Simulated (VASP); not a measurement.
# Workfunction calculation of Sc (part 1 of 2)

The run: workfunction calculation of Sc (slab, 7 atoms in the cell). Method and program: Kohn-Sham DFT of a periodic cell, LDA, VASP PAW LDA potentials, recommended, no spin polarisation (VASP 6.6.1).

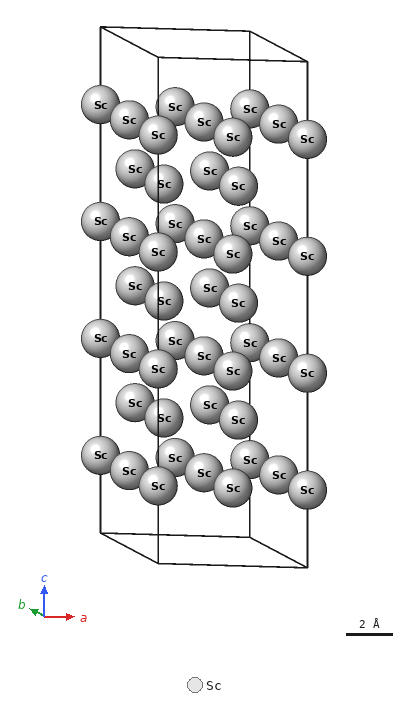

*The structure as given in the input (spheres-only view of the 2 × 2 repeat of the cell, with the vacuum cut short, seen slightly off an axis).*

### Summary

```tsv
quantity	value
outcome	converged
electrons treated	77
free energy	−45.1017 eV
Fermi energy of the self-consistent step	0.286 eV
gap on the k-point mesh	none (metallic)
largest force (length of the vector)	0.526 eV/Å
hardware	1 thread of Intel Xeon (Sapphire Rapids), 192 GiB of memory available, shared host
wall time	21 min
peak memory	0.43 GiB
```

### INCAR
```
SYSTEM = Sc
  ALGO = Fast
  EDIFF = 1E-7
  ENCUT = 520
  ISIF = 2
  ISMEAR = -1
  LASPH = .TRUE.
  LCHARG = .TRUE.
  LELF = .TRUE.
  LREAL = .FALSE.
  LVACPOTAV = .TRUE.
  LVHAR = .TRUE.
  LWAVE = .FALSE.
  NELM = 100
  PREC = Accurate
  SIGMA = 0.05
```

### KPOINTS
```
k-points
0
G
  11 11 1
  0 0 0
```

### POSCAR
```
Sc
1.0
    3.3090000000      0.0000000000      0.0000000000
   -1.6545000000      2.8656780611      0.0000000000
    0.0000000000      0.0000000000     33.8040000000
Sc
7
Direct
    0.0000000000      0.0000000000      0.2662406816
    0.3333333333      0.6666666667      0.3441604544
    0.0000000000      0.0000000000      0.4220802272
    0.3333333333      0.6666666667      0.5000000000
    0.0000000000      0.0000000000      0.5779197728
    0.3333333333      0.6666666667      0.6558395456
    0.0000000000      0.0000000000      0.7337593184
```

Launch command:
```bash
cat potpaw_LDA.64/Sc_sv/POTCAR > POTCAR
mpirun -np 1 vasp_std > vasp.out
```

### OSZICAR
```
N       E                     dE             d eps       ncg     rms          rms(c)
DAV:   1     0.191134903181E+04    0.19113E+04   -0.32034E+04  1592   0.157E+03
DAV:   2     0.969744126879E+02   -0.18144E+04   -0.17959E+04  2280   0.817E+02
DAV:   3    -0.420541059788E+02   -0.13903E+03   -0.13416E+03  2418   0.354E+02
DAV:   4    -0.515853011501E+02   -0.95312E+01   -0.90915E+01  2488   0.774E+01
DAV:   5    -0.522677439572E+02   -0.68244E+00   -0.65484E+00  2512   0.190E+01    0.146E+01
RMM:   6    -0.741786140709E+02   -0.21911E+02   -0.90355E+01  2400   0.490E+01    0.127E+01
RMM:   7    -0.483161664973E+02    0.25862E+02   -0.86606E+00  1718   0.301E+01    0.790E+00
RMM:   8    -0.457103689464E+02    0.26058E+01   -0.86361E+00  1992   0.152E+01    0.464E+00
RMM:   9    -0.473405740715E+02   -0.16302E+01   -0.40839E+00  2251   0.879E+00    0.698E+00
RMM:  10    -0.462689457963E+02    0.10716E+01   -0.44861E+00  2289   0.103E+01    0.511E+00
[... 44 further cycles ...]
RMM:  55    -0.451017197590E+02    0.12949E-07   -0.46298E-06  1152   0.200E-03    0.439E-03
RMM:  56    -0.451017200473E+02   -0.28827E-06   -0.38177E-06  1114   0.196E-03    0.401E-03
RMM:  57    -0.451017202362E+02   -0.18888E-06   -0.31255E-06   998   0.185E-03    0.350E-03
RMM:  58    -0.451017205075E+02   -0.27137E-06   -0.27050E-06   890   0.181E-03    0.347E-03
RMM:  59    -0.451017207119E+02   -0.20435E-06   -0.21540E-06   755   0.123E-03    0.344E-03
RMM:  60    -0.451017208087E+02   -0.96778E-07   -0.18591E-06   868   0.145E-03    0.301E-03
RMM:  61    -0.451017209674E+02   -0.15877E-06   -0.15496E-06   823   0.153E-03    0.303E-03
RMM:  62    -0.451017210137E+02   -0.46246E-07   -0.13492E-06   853   0.139E-03    0.255E-03
RMM:  63    -0.451017210629E+02   -0.49216E-07   -0.13200E-06  1154   0.157E-03    0.184E-03
RMM:  64    -0.451017211471E+02   -0.84219E-07   -0.99876E-07   993   0.153E-03
   1 F= -.45101721E+02 E0= -.45027119E+02  d E =-.149203E+00
```

### Parts of OUTCAR
```
SYSTEM = Sc
   EDIFF = 1E-7
   ENCUT = 520
   ISIF = 2
   ISMEAR = -1
   LASPH = .TRUE.
   LREAL = .FALSE.
   NELM = 100
   PREC = Accurate

 ion  position               nearest neighbor table
   1  0.000  0.000  0.266-   2 3.25   2 3.25   2 3.25
   2  0.333  0.667  0.344-   1 3.25   3 3.25   1 3.25   3 3.25   1 3.25   3 3.25
   3  0.000  0.000  0.422-   2 3.25   4 3.25   2 3.25   4 3.25   2 3.25   4 3.25
   4  0.333  0.667  0.500-   3 3.25   5 3.25   3 3.25   5 3.25   3 3.25   5 3.25
   5  0.000  0.000  0.578-   4 3.25   6 3.25   4 3.25   6 3.25   4 3.25   6 3.25
   6  0.333  0.667  0.656-   7 3.25   5 3.25   7 3.25   5 3.25   7 3.25   5 3.25
   7  0.000  0.000  0.734-   6 3.25   6 3.25   6 3.25

  LATTYP: Found a hexagonal cell.
 ALAT       =     3.3090000000
 C/A-ratio  =    10.2157751587

  Lattice vectors:

 A1 = (   3.3090000000,   0.0000000000,   0.0000000000)
 A2 = (  -1.6545000000,   2.8656780611,   0.0000000000)
 A3 = (   0.0000000000,   0.0000000000,  33.8040000000)

Analysis of symmetry for initial positions (statically):
=====================================================================
 Subroutine PRICEL returns:
 Original cell was already a primitive cell.

 Routine SETGRP: Setting up the symmetry group for a
 hexagonal supercell.

 Subroutine GETGRP returns: Found 12 space group operations
 (whereof 12 operations were pure point group operations)
 out of a pool of 24 trial point group operations.

The static configuration has the point symmetry D_3h.

Analysis of symmetry for dynamics (positions and initial velocities):
=====================================================================
 Subroutine PRICEL returns:
 Original cell was already a primitive cell.

 Routine SETGRP: Setting up the symmetry group for a
 hexagonal supercell.

 Subroutine GETGRP returns: Found 12 space group operations
 (whereof 12 operations were pure point group operations)
 out of a pool of 24 trial point group operations.

The dynamic configuration has the point symmetry D_3h.

 Subroutine INISYM returns: Found 12 space group operations
 (whereof 12 operations are pure point group operations),
 and found     1 'primitive' translations

----------------------------------------------------------------------------------------

                                     Primitive cell

  volume of cell :     320.5474

  direct lattice vectors                    reciprocal lattice vectors
     3.309000000  0.000000000  0.000000000     0.302206105  0.174478776  0.000000000
    -1.654500000  2.865678061  0.000000000     0.000000000  0.348957552  0.000000000
     0.000000000  0.000000000 33.804000000     0.000000000  0.000000000  0.029582298

  length of vectors
     3.309000000  3.309000000 33.804000000     0.348957552  0.348957552  0.029582298

  position of ions in fractional coordinates (direct lattice)
     0.000000000  0.000000000  0.266240682
     0.333333333  0.666666667  0.344160454
     0.000000000  0.000000000  0.422080227
     0.333333333  0.666666667  0.500000000
     0.000000000  0.000000000  0.577919773
     0.333333333  0.666666667  0.655839546
     0.000000000  0.000000000  0.733759318

  ion indices of the primitive-cell ions
   primitive index   ion index
                 1           1
                 2           2
                 3           3
                 4           4
                 5           5
                 6           6
                 7           7

----------------------------------------------------------------------------------------

 KPOINTS: k-points

Automatic generation of k-mesh.
 Grid dimensions read from file:
 generate k-points for:   11   11    1

 Generating k-lattice:

  Cartesian coordinates                     Fractional coordinates (reciprocal lattice)
     0.027473282  0.015861707  0.000000000     0.090909091  0.000000000  0.000000000
     0.000000000  0.031723414  0.000000000     0.000000000  0.090909091  0.000000000
     0.000000000  0.000000000  0.029582298     0.000000000  0.000000000  1.000000000

  Length of vectors
     0.031723414  0.031723414  0.029582298

  Shift w.r.t. Gamma in fractional coordinates (k-lattice)
     0.000000000  0.000000000  0.000000000

 Subroutine IBZKPT returns following result:
 ===========================================

 Found     16 irreducible k-points:

 Following reciprocal coordinates:
            Coordinates               Weight
  0.000000  0.000000  0.000000      1.000000
  0.090909  0.000000  0.000000      6.000000
  0.181818 -0.000000  0.000000      6.000000
  0.272727  0.000000  0.000000      6.000000
  0.363636  0.000000  0.000000      6.000000
  0.454545  0.000000  0.000000      6.000000
  0.090909  0.090909  0.000000      6.000000
  0.181818  0.090909  0.000000     12.000000
  0.272727  0.090909  0.000000     12.000000
  0.363636  0.090909  0.000000     12.000000
  0.454545  0.090909  0.000000      6.000000
  0.181818  0.181818  0.000000      6.000000
  0.272727  0.181818  0.000000     12.000000
  0.363636  0.181818  0.000000     12.000000
  0.272727  0.272727  0.000000      6.000000
  0.363636  0.272727  0.000000      6.000000
   k-points           NKPTS =     16   k-points in BZ     NKDIM =     16   number of bands    NBANDS=     46
   number of dos      NEDOS =    301   number of ions     NIONS =      7
   total plane-waves  NPLWV = 197568
   dimension x,y,z NGX =    28 NGY =   28 NGZ =  252
   dimension x,y,z NGXF=    56 NGYF=   56 NGZF=  504
   ions per type =               7
   NGX,Y,Z   is equivalent  to a cutoff of  14.07, 14.07, 12.39 a.u.
   NGXF,Y,Z  is equivalent  to a cutoff of  28.13, 28.13, 24.79 a.u.
 SYSTEM =  Sc
   PREC   = accura    normal or accurate (medium, high low for compatibility)
   ISTART =      0    job   : 0-new  1-cont  2-samecut
   ICHARG =      2    charge: 1-file 2-atom 10-const
   ISPIN  =      1    spin polarized calculation?
   LNONCOLLINEAR =      F non collinear calculations
   LSORBIT =      F    spin-orbit coupling
   LASPH  =      T    aspherical Exc in radial PAW
   ENCUT  =  520.0 eV  38.22 Ry    6.18 a.u.   6.15  6.15 62.85*2*pi/ulx,y,z
   NELM   =    100;   NELMIN=  2; NELMDL= -5     # of ELM steps
   EDIFF  = 0.1E-06   stopping-criterion for ELM
   LREAL  =      F    real-space projection
   EDIFFG = 0.1E-05   stopping-criterion for IOM
   NSW    =      0    number of steps for IOM
   IBRION =     -1    ionic relax: 0-MD 1-quasi-New 2-CG
   NFREE  =      0    steps in history (QN), initial steepest desc. (CG)
   ISIF   =      2    stress and relaxation
   ISYM   =      2    0-nonsym 1-usesym 2-fastsym
   POTIM  = 0.5000    time-step for ionic-motion
   TEBEG  =    0.0;   TEEND  =   0.0 temperature during run
   PSTRESS=    0.0 pullay stress
   NELECT =      77.0000    total number of electrons
   NUPDOWN=      -1.0000    fix difference up-down
   EMIN   =  10.00;   EMAX   =-10.00  energy-range for DOS
   EFERMI =   0.00;   METHOD = LEGACY
   ISMEAR =    -1;   SIGMA  =   0.05  broadening in eV -4-tet -1-fermi 0-gaus
   EFERMI_NEDOS =   21; number of points for ismear=-14 and -15
   IALGO  =     68    algorithm
   IMIX   =      4    mixing-type and parameters
     AMIX     =   0.40;   BMIX     =  1.00
     AMIX_MAG =   1.60;   BMIX_MAG =  1.00
  volume/ion in A,a.u.               =      45.79       309.02
  Fermi-wavevector in a.u.,A,eV,Ry     =   1.017672  1.923120 14.090948  1.035655
  Thomas-Fermi vector in A             =   2.151086
   LORBIT       =      0    0 simple, 1 ext, 2 COOP (PROOUT), +10 PAW based schemes
   GGA     = CA    functional components
   LHFCALC =     F    Hartree Fock is set to
   AEXX    =    0.0000 exact exchange contribution
   IVDW    =     0    specifies the selected vdW correction
   LEPSILON=     F    determine dielectric tensor
   LRPA    =     F    only Hartree local field effects (RPA)
 non-spin polarized calculation
 RMM-DIIS sequential band-by-band and
  energy-cutoff  :      520.00
  volume of cell :      320.55
 maximum number of plane-waves:      8682
 NGX is ok and might be reduce to    28
   NGX = 13   NGY = 13   NGZ =125

 number of electron      77.0000003 magnetization

 Free energy of the ion-electron system (eV)
  ---------------------------------------------------
  ext. energy  EPLUGINS =         0.00000000
  ---------------------------------------------------
  free energy    TOTEN  =       -45.10172115 eV

  energy without entropy =      -44.95251766  energy(sigma->0) =      -45.02711940

 E-fermi :   0.2864     XC(G=0):  -6.0920     alpha+bet : -5.5172

 val. band max:        0.2761743720   @ k =   0.3636   0.2727   0.0000
 cond. band min:       0.2939418149   @ k =   0.3636   0.0909   0.0000
 fundamental gap:      0.0177674429
 Fermi energy:         0.2863623677

 k-point     1 :       0.0000    0.0000    0.0000
  band No.  band energies     occupation
      1     -48.9654      2.00000
      2     -48.9654      2.00000
      3     -48.5583      2.00000
      4     -48.5353      2.00000
      5     -48.5161      2.00000
      6     -48.4886      2.00000
      7     -48.4867      2.00000
      8     -28.0097      2.00000
      9     -28.0096      2.00000
     10     -27.7618      2.00000
     11     -27.7618      2.00000
     12     -27.7618      2.00000
     13     -27.7618      2.00000
     14     -27.6846      2.00000
     15     -27.5946      2.00000
     16     -27.4916      2.00000
     17     -27.3891      2.00000
     18     -27.3811      2.00000
     19     -27.3811      2.00000
     20     -27.3599      2.00000
     21     -27.3599      2.00000
     22     -27.3411      2.00000
     23     -27.3411      2.00000
     24     -27.3265      2.00000
     25     -27.3044      2.00000
     26     -27.3044      2.00000
     27     -27.3037      2.00000
     28     -27.3037      2.00000
     29      -4.6674      2.00000
     30      -4.3655      2.00000
     31      -3.9211      2.00000
     32      -3.3407      2.00000
     33      -2.6554      2.00000
     34      -1.9952      2.00000
     35      -1.5424      2.00000
     36       0.3586      0.38170
     37       0.3598      0.37445
     38       0.7778      0.00011
     39       0.8101      0.00006
     40       1.0126      0.00000
     41       1.3242      0.00000
     42       1.5984      0.00000
     43       1.6174      0.00000
```
